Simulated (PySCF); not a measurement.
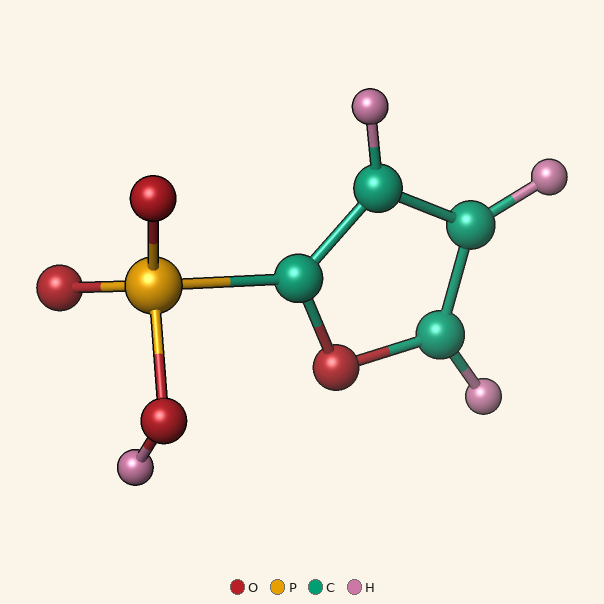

Charge −1, singlet. The geometry was computed by an optimisation with GFN2-xTB. No frequency run is at hand to confirm it as a minimum. Method: CAM-B3LYP/def2-SVPD, gas phase (PySCF 2.14.0).

Question: Estimate the HOMO energy (Kohn–Sham orbital).

Answer: −4.03 eV.

Question: Estimate the mean static polarisability.

Answer: 85.9 bohr³.

The geometry is semi-empirical. Around P such bond lengths and angles can be off by a tenth of an ångström or more and by several degrees, and values that hang on the shape move with them.

Run time: the TDDFT CAM-B3LYP/def2-SVPD run behind this (13 atoms in its input) took 67 s of wall time on one thread (processor not recorded).
